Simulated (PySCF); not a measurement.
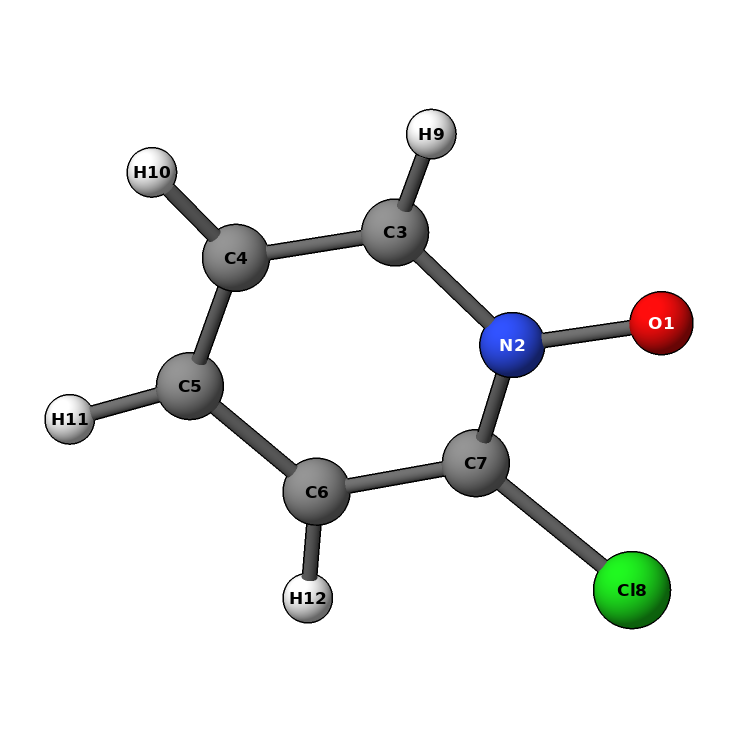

The questions are on isotropic NMR shieldings of the C atoms. Geometry: a distorted geometry made from a computed GFN2-xTB structure, not a minimum. Properties computed with GIAO PBE0/pcSseg-1 NMR shielding, non-relativistic, gas phase (PySCF 2.14.0).

Give the isotropic NMR shieldings of the C atoms atom by atom.

```json
{"atom": "C3", "σ (ppm)": "44.4"}
{"atom": "C4", "σ (ppm)": "61.6"}
{"atom": "C5", "σ (ppm)": "63.5"}
{"atom": "C6", "σ (ppm)": "51.2"}
{"atom": "C7", "σ (ppm)": "35.7"}
```

The PBE0/pcSseg-1 NMR shielding run behind this (12 atoms in its input) needed 18 s (wall time) on one thread of Arm Neoverse V1, with a peak memory of 0.73 GiB. The host was shared with other jobs.
